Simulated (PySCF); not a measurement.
## Geometry relaxation of SiHSCl₃

- system: SiHSCl₃
- method: PBE0-D3(BJ)/def2-SVP geometry optimisation from a GFN2-xTB Hessian, gas phase (PySCF 2.14.0)

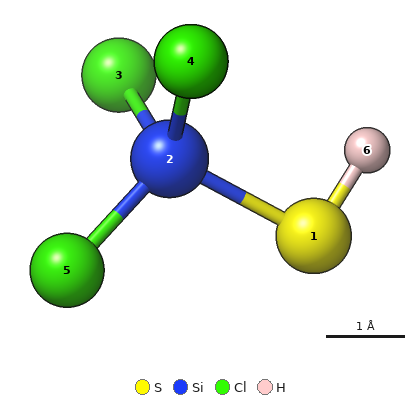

Figure 1. The input geometry (ball-and-stick view, seen at a tilt; atoms are numbered from 1 in the order of the input).

Summary:

- outcome: converged
- total energy: −2067.719869 hartree
- hardware: 1 CPU thread, shared host
- wall time: 17 s
- peak memory: 0.41 GiB

Input:
```
{"job": {"kind": "geom", "xc": "PBE0", "basis": "def2-SVP", "d3": "d3bj", "grid": 1, "maxiter": 40}, "charge": 0, "multiplicity": 1}
S      1.532736    -0.806495    -0.304430
Si    -0.466686    -0.039879    -0.022493
Cl    -0.738195     1.621264    -1.139063
Cl    -0.761381     0.436487     1.918176
Cl    -1.729802    -1.489156    -0.593500
H      2.166452     0.279770     0.119736
```

The first line tells a small driver script what to run in PySCF; the rest is the geometry in Å.

Launch command:
```bash
OMP_NUM_THREADS=1 python <driver script> task.json out
```

Output:
```
step      E/eV     max force
  0    -56265.46029   1.4700
  1    -56265.51001   0.6592
  2    -56265.52322   0.1217
  3    -56265.52115   0.2025
  4    -56265.52363   0.1292
  5    -56265.52337   0.0466
  6    -56265.52355   0.0094
```

Trajectory as extended XYZ (Å, eV, eV/Å), 7 frames, from step=0 to step=6:
```
6
Properties=species:S:1:pos:R:3:forces:R:3 step=0 energy=-56265.46029
S     1.5327   -0.8065   -0.3044   -0.8410  -0.5880  -0.2350
Si   -0.4667   -0.0399   -0.0225    1.4590  -0.1680  -0.0630
Cl   -0.7382    1.6213   -1.1391   -0.1870   0.4530  -0.2690
Cl   -0.7614    0.4365    1.9182   -0.1880   0.1470   0.5330
Cl   -1.7298   -1.4892   -0.5935   -0.4350  -0.4780  -0.2080
H     2.1665    0.2798    0.1197    0.1930   0.6350   0.2410
6
Properties=species:S:1:pos:R:3:forces:R:3 step=1 energy=-56265.51001
S     1.5251   -0.8564   -0.2925    0.2570   0.2380   0.0620
Si   -0.3936   -0.0467   -0.0130   -0.6470   0.1120   0.0580
Cl   -0.7479    1.6471   -1.1265    0.1570  -0.1890   0.1140
Cl   -0.8075    0.4558    1.9424    0.1300  -0.0850  -0.2390
Cl   -1.7213   -1.4973   -0.6079    0.2100   0.1610   0.0730
H     2.1483    0.2994    0.0759   -0.1060  -0.2380  -0.0680
6
Properties=species:S:1:pos:R:3:forces:R:3 step=2 energy=-56265.52322
S     1.5174   -0.8212   -0.3500    0.0540   0.0810   0.0730
Si   -0.4199   -0.0383   -0.0316    0.0030  -0.0290  -0.0420
Cl   -0.7603    1.6414   -1.1503   -0.0130  -0.0190   0.0310
Cl   -0.7443    0.4599    1.9263   -0.0030  -0.0050   0.0060
Cl   -1.7195   -1.5095   -0.5916    0.0020   0.0530  -0.0120
H     2.1298    0.2696    0.1757   -0.0430  -0.0810  -0.0560
6
Properties=species:S:1:pos:R:3:forces:R:3 step=3 energy=-56265.52115
S     1.5188   -0.8484   -0.2638    0.0000   0.0740  -0.0020
Si   -0.4260   -0.0511   -0.0052    0.1960  -0.0500   0.0090
Cl   -0.6956    1.6366   -1.1221   -0.0440   0.0670  -0.0290
Cl   -0.7983    0.4375    1.9445   -0.0520   0.0110   0.0350
Cl   -1.7231   -1.4984   -0.6116   -0.0560  -0.0230  -0.0050
H     2.1272    0.3257    0.0367   -0.0430  -0.0780  -0.0080
6
Properties=species:S:1:pos:R:3:forces:R:3 step=4 energy=-56265.52363
S     1.5217   -0.8321   -0.3148   -0.0540  -0.1120  -0.0350
Si   -0.4176   -0.0445   -0.0214    0.0010   0.0020  -0.0090
Cl   -0.7398    1.6389   -1.1379    0.0010   0.0040   0.0100
Cl   -0.7700    0.4516    1.9324   -0.0020  -0.0060   0.0100
Cl   -1.7224   -1.5014   -0.5989    0.0010   0.0080  -0.0130
H     2.1312    0.2895    0.1192    0.0520   0.1040   0.0360
6
Properties=species:S:1:pos:R:3:forces:R:3 step=5 energy=-56265.52337
S     1.5218   -0.8428   -0.2941    0.0150   0.0420   0.0110
Si   -0.4168   -0.0484   -0.0141   -0.0020   0.0000   0.0060
Cl   -0.7227    1.6383   -1.1297    0.0040   0.0080   0.0040
Cl   -0.7868    0.4464    1.9374    0.0010  -0.0090  -0.0030
Cl   -1.7234   -1.4985   -0.6036   -0.0010   0.0010  -0.0070
H     2.1311    0.3069    0.0825   -0.0170  -0.0420  -0.0110
6
Properties=species:S:1:pos:R:3:forces:R:3 step=6 energy=-56265.52355
S     1.5211   -0.8410   -0.2969    0.0010   0.0010   0.0000
Si   -0.4173   -0.0473   -0.0147    0.0000  -0.0010  -0.0020
Cl   -0.7249    1.6390   -1.1308    0.0020   0.0050   0.0070
Cl   -0.7852    0.4472    1.9369   -0.0010  -0.0070   0.0010
Cl   -1.7224   -1.4996   -0.6029   -0.0020   0.0060  -0.0070
H     2.1318    0.3038    0.0869    0.0000  -0.0040   0.0000
```

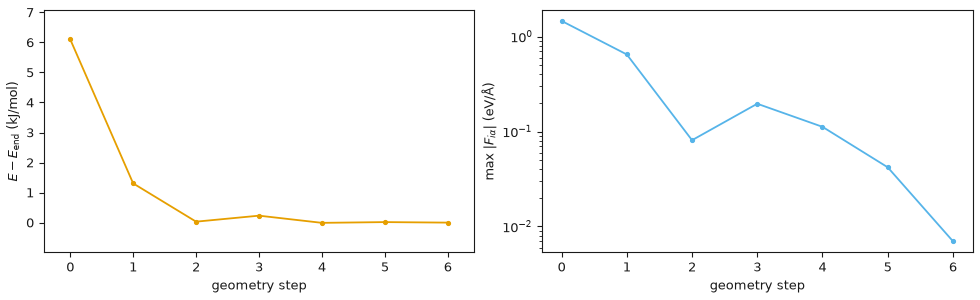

Figure 2. Progress of the relaxation, step by step (steps are counted from 0).

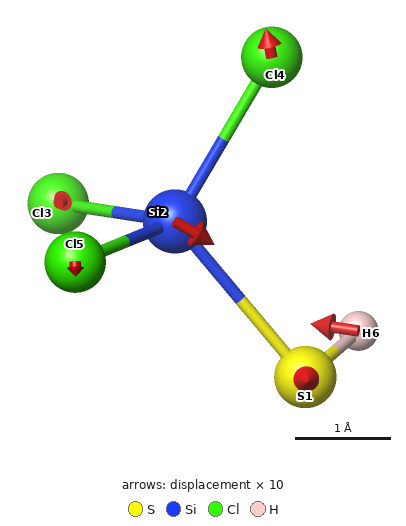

Figure 3. The starting structure with the displacements as red arrows, magnified 10 times (ball-and-stick view, seen at a tilt). The two geometries are laid on each other by the best rigid fit. Over 6 geometry steps the energy falls by 6.10 kJ/mol. The largest force component goes from 1.5 to 0.007 eV/Å. The largest move after the best rigid fit is that of H6, 0.053 Å. Largest moves by element: H 0.053 Å, Si 0.051 Å, S 0.037 Å, Cl 0.032 Å. Among the contacts that change: S1–Si2 2.160 → 2.114 Å, Si2–Cl5 2.005 → 2.039 Å, S1–H6 1.327 → 1.353 Å, Si2–Cl3 2.020 → 2.045 Å. Among the angles that change: Si2–S1–H6 96.3° → 93.3°, S1–Si2–Cl4 110.1° → 112.5°. (Atoms are counted from 1 in the order of the input.)

Hardware: one thread of Intel Xeon 6975P-C. The machine was shared with other jobs.
